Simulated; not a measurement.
# Amorphous InGaZnO₄ at 6.31 g/cm³: density of states by PBEsol, PBE, r²SCAN and HSE06

Amorphous InGaZnO₄ at 6.31 g/cm³. The cell has 84 atoms. It was melted and quenched with a machine-learned potential, then relaxed with PBE. The same atoms were then run with PBEsol, PBE, r²SCAN and HSE06, each at the Γ point alone. Each curve has its zero at its own highest filled level.

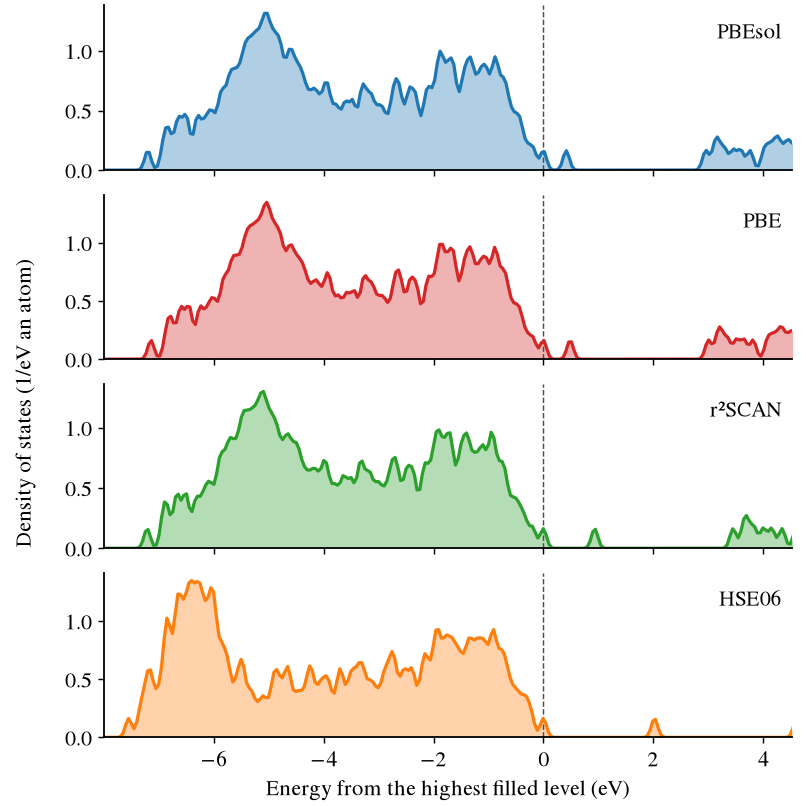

| functional | gap (eV) |
| --- | --- |
| PBEsol | 0.42 |
| PBE | 0.49 |
| r²SCAN | 0.93 |
| HSE06 | 2.02 |

The lone PBEsol peak at 0.4 eV is a single level: the Γ point catches only the bottom of that band here and with the other functionals, and more k-points would fill the empty stretch above it. From PBEsol to HSE06 the gap grows by 1.60 eV, from 0.42 to 2.02 eV. Spin–orbit coupling is left out.

Values given without a source come from calculations.

Run times and hardware (SCF and DOS, ZnInGaO4, 84 atoms, k-mesh 1×1×1), all on 4 threads of Arm Neoverse V2, shared host:

| level | cutoff | wall time |
| --- | --- | --- |
| PBE | 420 eV | 23 s |
| HSE06 | 420 eV | 6.7 min |
| r2SCAN | 500 eV | 56 s |
| PBEsol | 420 eV | 25 s |
